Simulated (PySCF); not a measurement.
# C12H6F12Si6: electronic excitations, NMR shifts

Aim: compute the electronic excitations, NMR shifts of C12H6F12Si6 (`C[Si](F)(F)C#C[Si](F)(F)C#C[Si](F)(F)C#C[Si](F)(F)C#C[Si](F)(F)C#C[Si](C)(F)F`).

Programs: PySCF 2.14.0, with routines of our own; each step states its level. All values are computed. Atoms count from 0.

## 1. The system as given

36 atoms, charge 0, multiplicity 1; geometry from: GFN2-xTB.

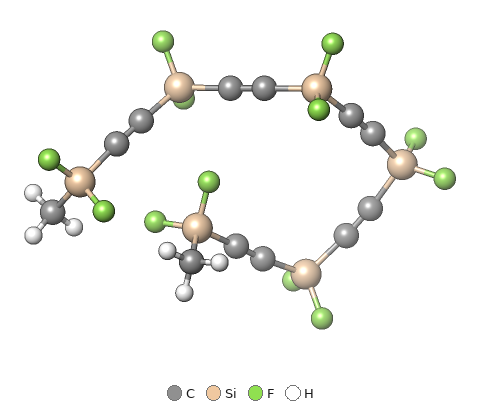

The starting geometry (carbon grey, silicon light orange, fluorine green, hydrogen white).

## 2. Electronic excitations: TDA CAM-B3LYP/6-31G*

The job: settings as JSON, then the geometry in Å.

```
{"job": {"kind": "uv", "basis": "6-31G*", "grid": 2, "kgrid": 0, "vcut": 1.5, "nstates": 3, "ntriplets": 2, "tda": true, "delta": ["ip_vertical"], "pop": false, "xc": "CAM-B3LYP"}, "charge": 0, "multiplicity": 1}
C     -4.108060    -2.836837    -2.850076
Si    -4.042162    -2.769695    -0.972731
F     -5.368237    -3.372712    -0.303061
F     -2.936457    -3.783437    -0.392537
C     -3.720245    -1.102945    -0.254198
C     -3.453540     0.004820     0.146756
Si    -2.992442     1.692780     0.707384
F     -2.550029     2.575043    -0.551406
F     -4.287521     2.467534     1.236680
C     -1.666856     1.784159     1.983261
C     -0.794403     1.873216     2.813692
Si     0.573885     2.060739     4.027102
F      0.905725     0.673742     4.743918
F      0.133888     2.988106     5.248121
C      2.089001     2.724719     3.214307
C      3.067365     3.147701     2.645481
Si     4.529858     3.680977     1.660710
F      4.506711     5.248371     1.374051
F      5.886825     3.490175     2.474644
C      4.529043     2.699745     0.102132
C      4.409233     1.999280    -0.875096
Si     4.067715     0.846132    -2.268115
F      3.957694     1.601818    -3.666133
F      5.289783    -0.150996    -2.507532
C      2.535898    -0.086986    -1.852012
C      1.529668    -0.645072    -1.482818
Si     0.052193    -1.563537    -0.862007
C      0.410235    -3.355777    -0.433413
F     -0.529477    -0.722517     0.375172
F     -1.128066    -1.400788    -1.937883
H     -4.943224    -2.260852    -3.239083
H     -3.199074    -2.433075    -3.286167
H     -4.221150    -3.860623    -3.200639
H     -0.492786    -3.871727    -0.118821
H      0.820933    -3.893136    -1.283852
H      1.131726    -3.426588     0.375768
```

Level: TDA CAM-B3LYP/6-31G*, vertical, gas phase, core orbitals frozen in the response, virtual orbitals cut by energy.

On the command line:

```sh
OMP_NUM_THREADS=2 python large_run.py task.json out
```

The driver reads the jobs from task.json and runs them one after another.

Output:

```text
start: PBE on a coarse grid of 38057 points
cycle   1  E = -3393.1316096884  dE =  3.963e+00  |g| = 2.103e+00  |ddm| = 6.940e+00
cycle   2  E = -3391.1271609746  dE =  2.004e+00  |g| = 4.038e+00  |ddm| = 4.571e+00
cycle   3  E = -3393.9113699442  dE = -2.784e+00  |g| = 4.822e-01  |ddm| = 3.173e+00
cycle   4  E = -3393.9669749352  dE = -5.560e-02  |g| = 1.585e-01  |ddm| = 6.095e-01
cycle   5  E = -3393.9653577905  dE =  1.617e-03  |g| = 1.743e-01  |ddm| = 2.177e-01
cycle   6  E = -3393.9733193192  dE = -7.962e-03  |g| = 1.987e-02  |ddm| = 1.340e-01
cycle   7  E = -3393.9733512584  dE = -3.194e-05  |g| = 1.671e-02  |ddm| = 2.554e-02
cycle   8  E = -3393.9734267021  dE = -7.544e-05  |g| = 3.479e-03  |ddm| = 1.338e-02
final grid: 349244 points
cycle   9  E = -3395.9363803701  dE = -2.298e-02  |g| = 1.611e-01  |ddm| = 4.886e-01
cycle  10  E = -3395.9355383196  dE =  8.421e-04  |g| = 1.845e-01  |ddm| = 2.138e-01
cycle  11  E = -3395.9408167061  dE = -5.278e-03  |g| = 1.153e-02  |ddm| = 1.205e-01
cycle  12  E = -3395.9408409867  dE = -2.428e-05  |g| = 5.284e-03  |ddm| = 1.592e-02
cycle  13  E = -3395.9408425091  dE = -1.522e-06  |g| = 3.127e-03  |ddm| = 6.783e-03
cycle  14  E = -3395.9408484889  dE = -5.980e-06  |g| = 5.040e-04  |ddm| = 2.500e-03
cycle  15  E = -3395.9408449278  dE =  3.561e-06  |g| = 1.181e-04  |ddm| = 5.147e-04
cycle  16  E = -3395.9408474561  dE = -2.528e-06  |g| = 8.425e-05  |ddm| = 1.776e-04
converged SCF energy = -3395.9408474561
Vertical ionisation energy (delta-SCF) = 10.7769 eV   <S^2> = 0.756

Static polarisability (au): isotropic 211.315, principal 153.476 205.125 275.343

Singlet excitations
state   eV       nm        f      main configurations
  1   5.2512    236.1   0.00008   H->L 0.43
  2   5.3947    229.8   0.00003   H->L+2 0.14, H-4->L 0.08
  3   5.4848    226.1   0.00015   H-1->L+3 0.12, H-1->L+1 0.11

Triplet excitations (Tamm-Dancoff, eV): 4.3867 4.4520
```

Wall time 6.9 min (2 threads of Arm Neoverse V1, shared host); peak memory 1.7 GiB.

The orbitals next to the gap, with their largest atomic shares:

```tsv
orbital	eV	atoms
HOMO−4	-10.56	C24 23 %, C25 22 %, C9 10 %
HOMO−3	-10.50	C24 18 %, C25 18 %, C19 11 %
HOMO−2	-10.35	C5 33 %, C4 32 %, C25 6 %
HOMO−1	-10.28	C4 30 %, C5 29 %, C10 14 %
HOMO	-10.25	C20 12 %, C19 12 %, C14 11 %
LUMO	-1.28	Si16 16 %, Si11 10 %, C20 10 %
LUMO+1	-1.20	C14 10 %, C15 10 %, Si16 10 %
LUMO+2	-0.76	Si21 12 %, C9 10 %, C10 10 %
LUMO+3	-0.63	Si6 14 %, C10 9 %, C19 8 %
```

Ground-state properties from the same run:

```tsv
property	computed
dipole moment (D)	4.03
polarisability (Å³)	31.31
HOMO–LUMO gap (eV)	8.97
−ε(HOMO) (eV)	10.25
```

## 3. Electronic excitations: TDA PBE/6-31G*

Settings changed since step 2:

```diff
@@ -1,2 +1,2 @@
-{"job": {"kind": "uv", "basis": "6-31G*", "grid": 2, "kgrid": 0, "vcut": 1.5, "nstates": 3, "ntriplets": 2, "tda": true, "delta": ["ip_vertical"], "pop": false, "xc": "CAM-B3LYP"}, "charge": 0, "multiplicity": 1}
+{"job": {"kind": "uv", "basis": "6-31G*", "grid": 1, "kgrid": 0, "vcut": 0.6, "nstates": 1, "ntriplets": 2, "tda": true, "delta": [], "pop": false, "xc": "PBE", "scf": {"guess": "minao"}}, "charge": 0, "multiplicity": 1}
 C     -4.108060    -2.836837    -2.850076
```

Method: TDA PBE/6-31G*, vertical, gas phase, core orbitals frozen in the response, virtual orbitals cut by energy.

Output:

```text
final grid: 168114 points
cycle   1  E = -3392.9639806065  dE =  3.950e+00  |g| = 2.101e+00  |ddm| = 6.938e+00
cycle   2  E = -3390.9488822931  dE =  2.015e+00  |g| = 4.052e+00  |ddm| = 4.560e+00
cycle   3  E = -3393.7359795785  dE = -2.787e+00  |g| = 4.829e-01  |ddm| = 3.174e+00
cycle   4  E = -3393.7921440090  dE = -5.616e-02  |g| = 1.554e-01  |ddm| = 6.128e-01
cycle   5  E = -3393.7904156937  dE =  1.728e-03  |g| = 1.728e-01  |ddm| = 2.156e-01
cycle   6  E = -3393.7982732539  dE = -7.858e-03  |g| = 1.964e-02  |ddm| = 1.332e-01
cycle   7  E = -3393.7983084746  dE = -3.522e-05  |g| = 1.634e-02  |ddm| = 2.502e-02
cycle   8  E = -3393.7983696315  dE = -6.116e-05  |g| = 3.605e-03  |ddm| = 1.324e-02
cycle   9  E = -3393.7983761685  dE = -6.537e-06  |g| = 1.400e-03  |ddm| = 3.419e-03
cycle  10  E = -3393.7983764285  dE = -2.600e-07  |g| = 8.113e-04  |ddm| = 1.434e-03
cycle  11  E = -3393.7983757872  dE =  6.413e-07  |g| = 8.360e-04  |ddm| = 1.135e-03
cycle  12  E = -3393.7983749866  dE =  8.006e-07  |g| = 1.782e-04  |ddm| = 6.568e-04
cycle  13  E = -3393.7983756036  dE = -6.170e-07  |g| = 9.603e-05  |ddm| = 1.837e-04
converged SCF energy = -3393.7983756036

Static polarisability (au): isotropic 217.565, principal 148.459 209.299 294.938

Singlet excitations
state   eV       nm        f      main configurations
  1   4.4909    276.1   0.00057   H->L 0.69, H-1->L 0.27

Triplet excitations (Tamm-Dancoff, eV): 4.1397 4.2505
```

Run time: 18 s. Hardware: 2 threads of Arm Neoverse V1, shared host; peak memory 1.2 GiB.

## 4. NMR shifts: GIAO KT2/pcSseg-1

Settings changed since step 3:

```diff
@@ -1,2 +1,2 @@
-{"job": {"kind": "uv", "basis": "6-31G*", "grid": 1, "kgrid": 0, "vcut": 0.6, "nstates": 1, "ntriplets": 2, "tda": true, "delta": [], "pop": false, "xc": "PBE", "scf": {"guess": "minao"}}, "charge": 0, "multiplicity": 1}
+{"job": {"kind": "nmr", "basis": "pcSseg-1", "pop": false, "xc": "KT2", "scf": {"guess": "minao"}}, "charge": 0, "multiplicity": 1}
 C     -4.108060    -2.836837    -2.850076
```

Level: GIAO KT2/pcSseg-1 NMR shielding, non-relativistic, gas phase.

Output:

```text
final grid: 349244 points
cycle   1  E = -3434.3959740738  dE =  4.030e+00  |g| = 2.322e+00  |ddm| = 6.781e+00
cycle   2  E = -3431.7653844563  dE =  2.631e+00  |g| = 4.655e+00  |ddm| = 4.845e+00
cycle   3  E = -3435.2561755159  dE = -3.491e+00  |g| = 5.052e-01  |ddm| = 3.654e+00
cycle   4  E = -3435.3174661610  dE = -6.129e-02  |g| = 1.896e-01  |ddm| = 7.607e-01
cycle   5  E = -3435.3194493069  dE = -1.983e-03  |g| = 1.599e-01  |ddm| = 2.202e-01
cycle   6  E = -3435.3260799907  dE = -6.631e-03  |g| = 2.994e-02  |ddm| = 1.249e-01
cycle   7  E = -3435.3262221499  dE = -1.422e-04  |g| = 1.794e-02  |ddm| = 3.458e-02
cycle   8  E = -3435.3262989572  dE = -7.681e-05  |g| = 5.637e-03  |ddm| = 1.494e-02
cycle   9  E = -3435.3263026949  dE = -3.738e-06  |g| = 2.397e-03  |ddm| = 4.968e-03
cycle  10  E = -3435.3263052296  dE = -2.535e-06  |g| = 7.509e-04  |ddm| = 2.061e-03
cycle  11  E = -3435.3263074628  dE = -2.233e-06  |g| = 1.245e-03  |ddm| = 1.328e-03
cycle  12  E = -3435.3263026338  dE =  4.829e-06  |g| = 1.680e-04  |ddm| = 8.995e-04
cycle  13  E = -3435.3263013762  dE =  1.258e-06  |g| = 8.256e-05  |ddm| = 1.720e-04
converged SCF energy = -3435.3263013762

GIAO shielding tensors (ppm)
atom      isotropic    diamagn.    paramagn.     s11        s22        s33       span
  0 C      184.450     257.397     -72.947    175.755    179.259    198.338     22.583
  1 Si     384.347     883.450    -499.103    335.410    378.694    438.936    103.527
  2 F      297.303     459.990    -162.686    218.855    323.813    349.242    130.388
  3 F      304.685     479.594    -174.908    228.451    333.162    352.442    123.991
  4 C       83.406     271.375    -187.969     -7.983     -3.837    262.037    270.020
  5 C       87.200     269.520    -182.320     -3.146      6.253    258.492    261.638
  6 Si     434.374     886.491    -452.117    423.374    432.527    447.222     23.849
  7 F      287.481     480.590    -193.110    213.857    298.258    350.327    136.470
  8 F      288.906     462.400    -173.494    213.935    300.161    352.620    138.685
  9 C       85.222     269.359    -184.136     -5.489     -0.373    261.530    267.019
 10 C       88.910     271.947    -183.037      0.348      2.160    264.222    263.874
 11 Si     435.732     884.935    -449.204    419.960    432.102    455.132     35.172
 12 F      291.802     476.857    -185.054    217.063    303.607    354.737    137.673
 13 F      292.028     460.011    -167.983    216.487    302.058    357.540    141.052
 14 C       85.131     267.291    -182.160     -3.065     -0.585    259.042    262.108
 15 C       86.782     274.324    -187.542     -3.530      0.774    263.103    266.633
 16 Si     435.812     880.985    -445.173    416.060    432.597    458.781     42.721
 17 F      295.093     464.826    -169.733    220.571    305.635    359.072    138.501
 18 F      295.050     460.917    -165.868    220.175    305.224    359.749    139.574
 19 C       84.904     273.515    -188.611     -2.607     -2.124    259.443    262.050
 20 C       84.568     271.753    -187.185     -3.011     -2.485    259.199    262.210
 21 Si     435.611     885.413    -449.803    417.701    431.379    457.751     40.050
 22 F      295.884     469.669    -173.785    221.947    305.515    360.191    138.244
 23 F      294.199     466.017    -171.818    219.569    305.478    357.549    137.980
 24 C       87.873     277.743    -189.870     -2.032      3.376    262.275    264.307
 25 C       82.642     271.930    -189.288     -8.526     -4.195    260.648    269.174
 26 Si     383.426     897.007    -513.582    330.275    377.106    442.896    112.621
 27 C      184.026     263.879     -79.853    175.769    178.039    198.269     22.500
 28 F      287.824     493.062    -205.238    201.545    328.558    333.368    131.823
 29 F      296.830     482.338    -185.508    230.534    327.456    332.500    101.967
 30 H       31.107      26.707       4.400     27.090     28.104     38.126     11.036
 31 H       30.905      40.776      -9.871     25.573     30.412     36.731     11.158
 32 H       31.027      23.671       7.357     26.895     27.515     38.672     11.778
 33 H       30.485      36.146      -5.661     24.394     28.996     38.065     13.671
 34 H       31.142      32.541      -1.399     27.389     28.252     37.785     10.396
 35 H       31.095      38.057      -6.962     26.968     28.758     37.559     10.590
```

Run time: 33 s. Hardware: 2 threads of Arm Neoverse V1, shared host; peak memory 1.1 GiB.

Shifts follow as δ = σ(reference) − σ, with reference shieldings (ppm) from runs at the same level and on the same kind of geometry: 1H TMS 31.62, 13C TMS 185.6, 29Si TMS 357.4, 19F CFCl3 131.4. The references are single molecules in the gas phase, so shifts against H2O, NH3, PH3, H3PO4 or CFCl3 are not on the usual liquid scales and can be off by tens of ppm. Atoms listed in one row are averaged.

```tsv
atoms	environment	σ (ppm)	δ (ppm)
C4, C25	alkyne carbon	83.0	102.6
C9, C20	alkyne carbon	84.9	100.7
C14, C15	alkyne carbon	86.0	99.6
C10, C19	alkyne carbon	86.9	98.7
C5, C24	alkyne carbon	87.5	98.1
C0, C27	methyl carbon bonded to Si	184.2	1.4
H30, H31, H32, H33, H34, H35	hydrogen on a methyl carbon bonded to Si	30.96	0.66
Si1, Si26	silicon bonded to 2 C, 2 F	383.9	-26.5
Si6, Si21	silicon bonded to 2 C, 2 F	435.0	-77.6
Si11, Si16	silicon bonded to 2 C, 2 F	435.8	-78.4
F7, F8, F22, F23	fluorine bonded to Si	291.6	-160.2
F12, F13, F17, F18	fluorine bonded to Si	293.5	-162.1
F2, F3, F28, F29	fluorine bonded to Si	296.7	-165.3
```

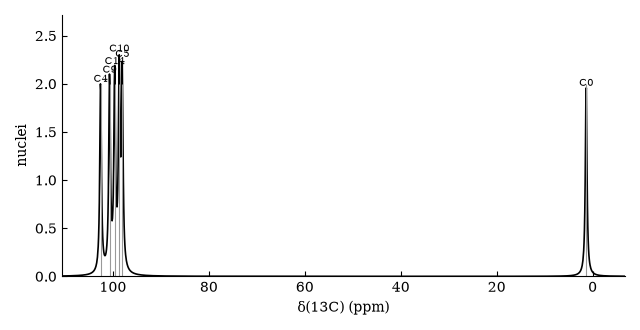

13C lines at the computed shifts, without couplings. Lines are broadened to a width of 0.40 ppm (Lorentzian).

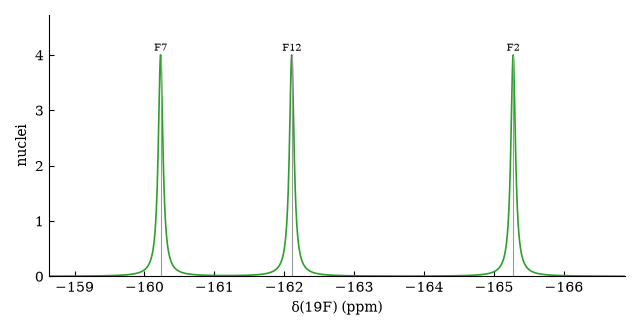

19F lines at the computed shifts, without couplings. Lines are broadened to a width of 0.08 ppm (Lorentzian).

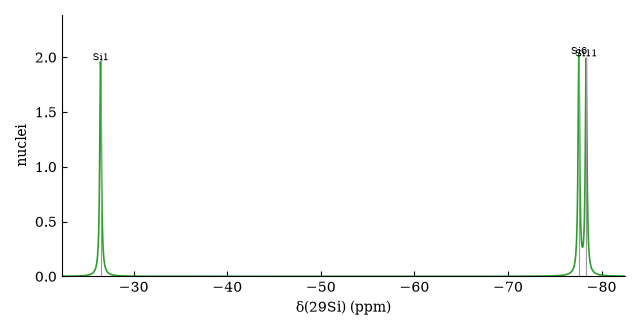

29Si lines at the computed shifts, without couplings. Lines are broadened to a width of 0.21 ppm (Lorentzian).

## 5. Electronic excitations: TDDFT X3LYP/6-31G*

Settings changed since step 4:

```diff
@@ -1,2 +1,2 @@
-{"job": {"kind": "nmr", "basis": "pcSseg-1", "pop": false, "xc": "KT2", "scf": {"guess": "minao"}}, "charge": 0, "multiplicity": 1}
+{"job": {"kind": "uv", "basis": "6-31G*", "grid": 1, "kgrid": 1, "vcut": 2.5, "nstates": 5, "ntriplets": 2, "tda": false, "delta": ["ip_vertical"], "pop": false, "xc": "X3LYP", "scf": {"damp": 0.3}}, "charge": 0, "multiplicity": 1}
 C     -4.108060    -2.836837    -2.850076
```

With the program's defaults for keys left out, this is: TDDFT X3LYP/6-31G*, vertical, gas phase, core orbitals frozen in the response, virtual orbitals cut by energy.

Output:

```text
damping 0.30 in the first 6 cycles
final grid: 168114 points
cycle   1  E = -3395.0172372994  dE =  4.017e+00  |g| = 2.000e+00  |ddm| = 6.851e+00
cycle   2  E = -3395.4257996437  dE = -4.086e-01  |g| = 1.403e+00  |ddm| = 2.358e+00
cycle   3  E = -3395.5769646013  dE = -1.512e-01  |g| = 1.020e+00  |ddm| = 1.570e+00
cycle   4  E = -3395.6438938303  dE = -6.693e-02  |g| = 7.842e-01  |ddm| = 1.178e+00
cycle   5  E = -3395.6782765047  dE = -3.438e-02  |g| = 6.174e-01  |ddm| = 9.334e-01
cycle   6  E = -3395.5467157463  dE =  1.316e-01  |g| = 1.042e+00  |ddm| = 1.125e+00
cycle   7  E = -3395.0855588158  dE =  4.612e-01  |g| = 1.784e+00  |ddm| = 1.921e+00
cycle   8  E = -3395.7088531800  dE = -6.233e-01  |g| = 3.653e-01  |ddm| = 1.336e+00
cycle   9  E = -3395.7420845385  dE = -3.323e-02  |g| = 2.400e-02  |ddm| = 2.616e-01
cycle  10  E = -3395.7418200524  dE =  2.645e-04  |g| = 3.996e-02  |ddm| = 4.529e-02
cycle  11  E = -3395.7422358074  dE = -4.158e-04  |g| = 3.541e-03  |ddm| = 2.953e-02
cycle  12  E = -3395.7422346530  dE =  1.154e-06  |g| = 1.908e-03  |ddm| = 4.104e-03
cycle  13  E = -3395.7422322685  dE =  2.384e-06  |g| = 6.827e-04  |ddm| = 1.703e-03
cycle  14  E = -3395.7422351657  dE = -2.897e-06  |g| = 1.431e-04  |ddm| = 5.925e-04
cycle  15  E = -3395.7422371113  dE = -1.946e-06  |g| = 8.915e-05  |ddm| = 1.757e-04
converged SCF energy = -3395.7422371113
Vertical ionisation energy (delta-SCF) = 10.0118 eV   <S^2> = 0.753

Static polarisability (au): isotropic 228.012, principal 164.530 221.284 298.223

Singlet excitations
state   eV       nm        f      main configurations
  1   5.0103    247.5   0.00027   H->L 0.56, H-2->L 0.13
  2   5.1801    239.3   0.00091   H->L+1 0.31, H-3->L 0.20, H->L+2 0.08
  3   5.2301    237.1   0.00140   H-1->L+1 0.28
  4   5.2810    234.8   0.00076   H-4->L 0.16, H-3->L+1 0.12, H->L+2 0.10
  5   5.3368    232.3   0.00011   H-3->L+1 0.25, H-1->L+3 0.09, H-4->L 0.08

Triplet excitations (Tamm-Dancoff, eV): 4.3201 4.4119
```

Run time: 5.8 min. Hardware: 2 threads of Arm Neoverse V1, shared host; peak memory 1.8 GiB.

## 6. NMR shifts: GIAO OLYP/pcSseg-1

Settings changed since step 5:

```diff
@@ -1,2 +1,2 @@
-{"job": {"kind": "uv", "basis": "6-31G*", "grid": 1, "kgrid": 1, "vcut": 2.5, "nstates": 5, "ntriplets": 2, "tda": false, "delta": ["ip_vertical"], "pop": false, "xc": "X3LYP", "scf": {"damp": 0.3}}, "charge": 0, "multiplicity": 1}
+{"job": {"kind": "nmr", "basis": "pcSseg-1", "pop": false, "xc": "OLYP"}, "charge": 0, "multiplicity": 1}
 C     -4.108060    -2.836837    -2.850076
```

With the program's defaults for keys left out, this is: GIAO OLYP/pcSseg-1 NMR shielding, non-relativistic, gas phase.

Output:

```text
start: PBE on a coarse grid of 38057 points
cycle   1  E = -3392.7102630713  dE =  3.772e+00  |g| = 2.091e+00  |ddm| = 6.935e+00
cycle   2  E = -3390.8852001940  dE =  1.825e+00  |g| = 4.003e+00  |ddm| = 4.246e+00
cycle   3  E = -3393.4355954635  dE = -2.550e+00  |g| = 4.664e-01  |ddm| = 2.959e+00
cycle   4  E = -3393.4832859337  dE = -4.769e-02  |g| = 1.433e-01  |ddm| = 5.625e-01
cycle   5  E = -3393.4814273583  dE =  1.859e-03  |g| = 1.632e-01  |ddm| = 1.796e-01
cycle   6  E = -3393.4882003637  dE = -6.773e-03  |g| = 1.816e-02  |ddm| = 1.119e-01
cycle   7  E = -3393.4882177554  dE = -1.739e-05  |g| = 1.626e-02  |ddm| = 2.341e-02
cycle   8  E = -3393.4882827630  dE = -6.501e-05  |g| = 3.836e-03  |ddm| = 1.228e-02
final grid: 349244 points
cycle   9  E = -3395.8828597762  dE = -1.368e-02  |g| = 2.108e-01  |ddm| = 6.415e-01
cycle  10  E = -3395.8672076214  dE =  1.565e-02  |g| = 3.846e-01  |ddm| = 4.167e-01
cycle  11  E = -3395.8889686005  dE = -2.176e-02  |g| = 3.509e-02  |ddm| = 2.723e-01
cycle  12  E = -3395.8888405707  dE =  1.280e-04  |g| = 3.827e-02  |ddm| = 4.954e-02
cycle  13  E = -3395.8892225846  dE = -3.820e-04  |g| = 5.459e-03  |ddm| = 2.637e-02
cycle  14  E = -3395.8892252334  dE = -2.649e-06  |g| = 2.359e-03  |ddm| = 5.970e-03
cycle  15  E = -3395.8892279961  dE = -2.763e-06  |g| = 1.327e-03  |ddm| = 2.243e-03
cycle  16  E = -3395.8892318261  dE = -3.830e-06  |g| = 2.403e-04  |ddm| = 1.016e-03
cycle  17  E = -3395.8892279576  dE =  3.869e-06  |g| = 1.330e-04  |ddm| = 2.458e-04
cycle  18  E = -3395.8892283816  dE = -4.240e-07  |g| = 5.713e-05  |ddm| = 1.338e-04
converged SCF energy = -3395.8892283816

GIAO shielding tensors (ppm)
atom      isotropic    diamagn.    paramagn.     s11        s22        s33       span
  0 C      183.327     256.142     -72.814    175.343    178.445    196.194     20.852
  1 Si     378.729     880.665    -501.936    332.325    370.528    433.334    101.010
  2 F      306.590     457.859    -151.269    232.913    330.273    356.584    123.671
  3 F      315.603     478.810    -163.207    244.833    340.395    361.582    116.750
  4 C       78.979     272.073    -193.095    -15.549    -11.277    263.761    279.310
  5 C       82.641     270.049    -187.408    -10.987     -1.957    260.866    271.853
  6 Si     426.509     883.609    -457.100    417.846    425.720    435.960     18.113
  7 F      298.178     479.867    -181.689    227.608    309.627    357.299    129.691
  8 F      298.395     459.635    -161.240    226.049    310.784    358.352    132.303
  9 C       80.235     269.600    -189.365    -13.942     -8.441    263.088    277.031
 10 C       84.361     272.490    -188.129     -7.064     -5.685    265.832    272.896
 11 Si     428.242     882.219    -453.977    415.743    424.523    444.459     28.715
 12 F      301.264     476.153    -174.889    228.990    314.178    360.625    131.635
 13 F      301.353     457.198    -155.845    228.363    312.467    363.229    134.865
 14 C       80.391     268.032    -187.641    -11.054     -8.699    260.927    271.981
 15 C       82.013     274.162    -192.148    -11.199     -7.309    264.549    275.748
 16 Si     428.404     878.072    -449.667    412.393    424.565    448.255     35.862
 17 F      304.217     462.476    -158.259    232.138    315.811    364.702    132.564
 18 F      304.170     458.035    -153.866    231.769    315.422    365.318    133.549
 19 C       80.133     273.789    -193.656    -10.753    -10.027    261.179    271.932
 20 C       79.915     272.064    -192.149    -10.715    -10.520    260.979    271.693
 21 Si     428.165     882.515    -454.350    413.865    423.395    447.237     33.372
 22 F      304.949     467.879    -162.930    233.460    315.623    365.764    132.303
 23 F      303.377     463.705    -160.327    231.143    315.650    363.338    132.195
 24 C       82.952     277.260    -194.307     -9.892     -5.067    263.815    273.707
 25 C       78.105     272.536    -194.431    -15.973    -12.091    262.380    278.353
 26 Si     378.069     894.637    -516.568    327.692    368.904    437.611    109.919
 27 C      183.283     262.735     -79.452    175.962    177.645    196.242     20.280
 28 F      301.900     492.533    -190.633    223.115    338.389    344.196    121.080
 29 F      309.926     481.694    -171.768    246.987    336.755    346.037     99.050
 30 H       31.308      27.042       4.266     27.415     28.408     38.100     10.685
 31 H       31.025      40.540      -9.515     25.783     30.517     36.774     10.991
 32 H       31.234      24.070       7.164     27.237     27.851     38.614     11.376
 33 H       30.562      36.294      -5.731     24.547     29.066     38.074     13.527
 34 H       31.345      32.912      -1.568     27.745     28.505     37.784     10.040
 35 H       31.322      38.293      -6.971     27.327     29.034     37.605     10.277
```

Wall time 32 s (2 threads of Arm Neoverse V1, shared host); peak memory 1.2 GiB.

(Part 1 of 2 ends here.)
